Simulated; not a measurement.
# Calculations on Li16H3C

**1. Relaxation**

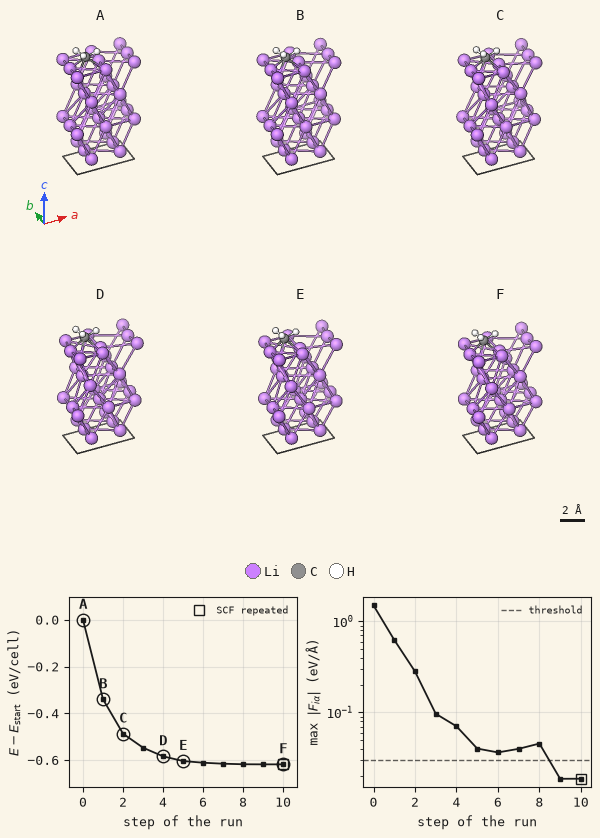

Frames of a constrained relaxation of a slab of composition Li₁₆H₃C, marked on the history of the run. The picture is a ball-and-stick view of the cell of the calculation, outlined in the plane, without the vacuum (origin shifted), seen slightly off an axis.

It is CH3 on Li(110), set down by a guess. The run was meant to prepare an end point of a later path (dissociation) calculation, from a guessed geometry; whether the relaxed structure still is that end point isn't judged here. 4 atoms are held fixed.

These are results of DFT PBE-D3(BJ), scalar-relativistic, plane waves, PAW, not measurements.

The input:
```yaml
crystal:
  lattice:
    - [6.98, 0.0, 0.0]
    - [3.49, 4.935605, 0.0]
    - [0.0, 0.0, 18.403408]
  atoms:
    - { symbol: Li, position: [-0.25, 0.5, 0.0543378] }
    - { symbol: Li, position: [0.25, 0.5, 0.0543378] }
    - { symbol: Li, position: [-0.25, 1.0, 0.0543378] }
    - { symbol: Li, position: [0.25, 1.0, 0.0543378] }
    - { symbol: Li, position: [0.0, 0.0, 0.1884326] }
    - { symbol: Li, position: [0.5, 0.0, 0.1884326] }
    - { symbol: Li, position: [0.0, 0.5, 0.1884326] }
    - { symbol: Li, position: [0.5, 0.5, 0.1884326] }
    - { symbol: Li, position: [-0.25, 0.5, 0.3225275] }
    - { symbol: Li, position: [0.25, 0.5, 0.3225275] }
    - { symbol: Li, position: [-0.25, 1.0, 0.3225275] }
    - { symbol: Li, position: [0.25, 1.0, 0.3225275] }
    - { symbol: Li, position: [0.0, 0.0, 0.4566224] }
    - { symbol: Li, position: [0.5, 0.0, 0.4566224] }
    - { symbol: Li, position: [0.0, 0.5, 0.4566224] }
    - { symbol: Li, position: [0.5, 0.5, 0.4566224] }
    - { symbol: C, position: [0.1831243, 0.6654757, 0.5261747] }
    - { symbol: H, position: [0.1189242, 0.5489961, 0.5457363] }
    - { symbol: H, position: [0.3615146, 0.5746605, 0.5457363] }
    - { symbol: H, position: [0.0695574, 0.8739013, 0.5457363] }
basis:
  ecutwfc: 420.0
kpoints:
  mp_grid: { grid: [3, 3, 1] }
hamiltonian:
  xc: pbe
  dispersion: d3bj
scf:
  occupations: { method: gaussian, width: 0.05 }
  lower_state_search: "off"
relax:
  f_tol: 0.03
  max_steps: 60
  adjacent_minimum: "off"
  constraints: [{ sites: [0, 1, 2, 3] }]
```

Command:
```bash
dft run input.yaml --threads 2 --pin off --max-ram 5120MiB --backend cpu --events-out ev --progress --plain --runs-dir out
```

Q: What happens along the run?

A: After 9 accepted moves (10 points after the start) the energy has fallen by 0.618 eV per cell of the calculation. The largest force component left free by the constraints goes from 1.5 to 0.019 eV/Å. 1 step only repeated the SCF at the same geometry. The largest move is that of Li14, 0.98 Å along the normal (−c). Largest moves by element: Li 0.98 Å, C 0.41 Å, H 0.33 Å. The lattice vectors keep their values. Near-neighbour distances that change, for instance: Li15–Li16 3.490 → 2.787 Å, Li9–Li14 3.490 → 2.956 Å, Li2–Li5 3.490 → 3.034 Å, Li4–Li7 3.490 → 3.115 Å. Among the angles between lasting bonds that change: Li14–Li16–Li14 180.0° → 158.5°, Li10–Li15–C17 89.4° → 107.6°, Li15–C17–Li16 97.8° → 80.0°. From step 0 to 1: Li15 moves most (0.19 Å), energy −0.340 eV per cell of the calculation. From step 1 to 2: Li14 moves most (0.19 Å), energy −0.147 eV per cell of the calculation. From step 2 to 4: Li14 moves most (0.40 Å), energy −96.8 meV per cell of the calculation. From step 4 to 5: Li and H atoms move most (0.14 Å), energy −20.1 meV per cell of the calculation. From step 5 to 10: Li and H atoms move most (0.22 Å), energy −14.2 meV per cell of the calculation.

Limits of the set-up: the periodic images lie only 6.0 Å apart, so the values are limited by the cell's size.

**2. Relaxation**

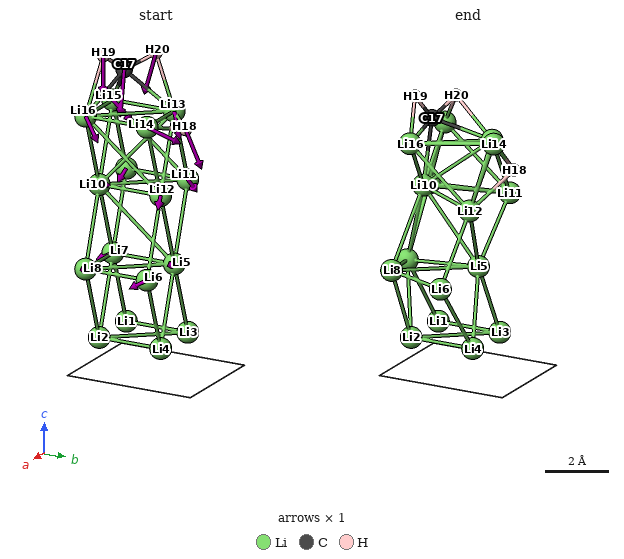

The structure of a slab of composition Li16H3C before (left) and after (right) a constrained relaxation, at one scale. The purple arrows give the displacements, at their true length.

Style: ball-and-stick. Shown: the cell of the calculation, outlined in the plane, without the vacuum (origin shifted), slightly off an axis.

It is CH3 on Li(110), set down by a guess. The run was meant to prepare an end point of a later path (dissociation) calculation, from a guessed geometry; whether the relaxed structure still is that end point isn't judged here. 4 atoms are held fixed.

Computed with DFT PBE-D3(BJ), scalar-relativistic, plane waves, PAW.

The input:
```yaml
crystal:
  lattice:
    - [6.98, 0.0, 0.0]
    - [3.49, 4.935605, 0.0]
    - [0.0, 0.0, 18.403408]
  atoms:
    - { symbol: Li, position: [-0.25000002, 0.50000003, 0.05433776] }
    - { symbol: Li, position: [0.24999998, 0.50000003, 0.05433776] }
    - { symbol: Li, position: [-0.25000003, 1.00000007, 0.05433776] }
    - { symbol: Li, position: [0.24999997, 1.00000007, 0.05433776] }
    - { symbol: Li, position: [0.0, 0.0, 0.18843264] }
    - { symbol: Li, position: [0.5, 0.0, 0.18843264] }
    - { symbol: Li, position: [-2.0e-08, 0.50000003, 0.18843264] }
    - { symbol: Li, position: [0.49999998, 0.50000003, 0.18843264] }
    - { symbol: Li, position: [-0.25000002, 0.50000003, 0.32252751] }
    - { symbol: Li, position: [0.24999998, 0.50000003, 0.32252751] }
    - { symbol: Li, position: [-0.25000003, 1.00000007, 0.32252751] }
    - { symbol: Li, position: [0.24999997, 1.00000007, 0.32252751] }
    - { symbol: Li, position: [0.0, 0.0, 0.45662238] }
    - { symbol: Li, position: [0.5, 0.0, 0.45662238] }
    - { symbol: Li, position: [-2.0e-08, 0.50000003, 0.45662238] }
    - { symbol: Li, position: [0.49999998, 0.50000003, 0.45662238] }
    - { symbol: C, position: [0.16666664, 0.66666671, 0.52617472] }
    - { symbol: H, position: [0.16666666, 0.16666668, 0.43977768] }
    - { symbol: H, position: [0.34505699, 0.57585156, 0.55660386] }
    - { symbol: H, position: [0.0530997, 0.87509232, 0.55660386] }
basis:
  ecutwfc: 420.0
kpoints:
  mp_grid: { grid: [3, 3, 1] }
hamiltonian:
  xc: pbe
  dispersion: d3bj
scf:
  occupations: { method: gaussian, width: 0.05 }
  lower_state_search: "off"
relax:
  f_tol: 0.03
  max_steps: 60
  adjacent_minimum: "off"
  constraints: [{ sites: [0, 1, 2, 3] }]
```

Command:
```bash
dft run input.yaml --threads 2 --pin off --max-ram 5120MiB --backend cpu --events-out ev --progress --plain --runs-dir out
```

**Summarise the run.**

After 16 accepted moves (18 points after the start) the energy has fallen by 1.927 eV per cell of the calculation. Largest force component left free by the constraints: 1.2 eV/Å at the start, 0.017 eV/Å at the end. The line search rejected the trial step at point 15 of the run, counted from 0. 1 step only repeated the SCF at the same geometry. H20 moves most: 1.70 Å at 30° to the normal (−c side). By element the largest moves are H 1.70 Å, C 1.58 Å, Li 1.25 Å. The cell doesn't change. Some distances before and after: Li10–C17 3.837 → 2.229 Å, Li14–C17 3.531 → 2.162 Å, Li9–H18 3.226 → 2.006 Å, Li15–H20 3.104 → 1.893 Å. Among the angles between lasting bonds that change: Li15–C17–H20 122.2° → 64.8°, Li15–C17–Li16 97.8° → 149.9°, Li10–Li16–C17 90.9° → 56.1°. Cost: 55 s on 2 threads of Intel(R) Xeon(R) Platinum 8488C (Sapphire Rapids), on a shared host, peak memory 0.83 GiB.

Limits of the set-up: the periodic images lie only 6.0 Å apart, so the values are limited by the cell's size.

**3. Path**

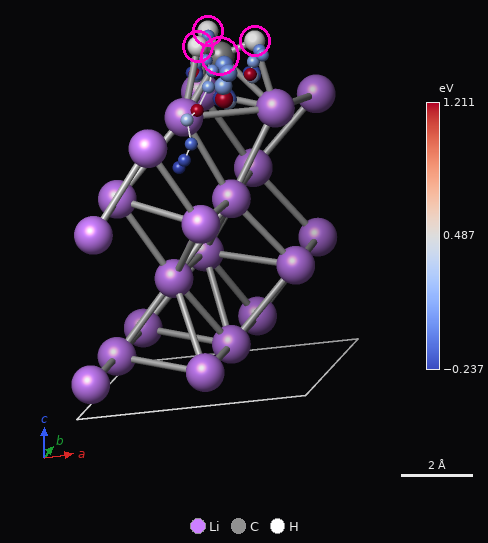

NEB run on CH3 on Li(110) (20 atoms in the cell). Images are numbered from 0 (start) to 8 (end). The start is drawn whole; smaller spheres mark the moving atoms (C, H) in the later images, joined by lines and coloured by the energy of the image relative to the start. Style: ball-and-stick. Shown: the simulation cell, with the vacuum cut short (origin moved), slightly off an axis. The atoms that move most are ringed. Bonds to atoms that aren't drawn are left out.

Method: DFT PBE-D3(BJ), scalar-relativistic, plane waves, PAW. Run with plane-wave cutoff 420 eV; k-point mesh 3 × 3 × 1; Gaussian smearing 0.05 eV; 4 atoms held fixed; 7 movable images; climbing image; force threshold 0.05 eV/Å; iteration limit 80; starting path by image-dependent pair potential.

What moves, how far, and at what cost in energy?

An H atom travels furthest, 3.64 Å from end to end, on a path that bends up to 0.83 Å away from the straight line. At the highest image its nearest neighbour (Li) is 1.68 Å away, against 1.11 Å at the start, and the surrounding atoms stand up to 0.87 Å off the mean of their end positions. The highest point, image 4, lies 1.21 eV above the start and 1.45 eV above the end; the end is at −0.24 eV relative to the start. The band converged in 13 iterations. The largest component of the band force went from 2.7 to 0.039 eV/Å. The climbing image converged on the top of the path. A check of its curvatures didn't confirm a first-order saddle.

Limits of the set-up: the periodic images lie only 6.0 Å apart, so the values are limited by the cell's size.
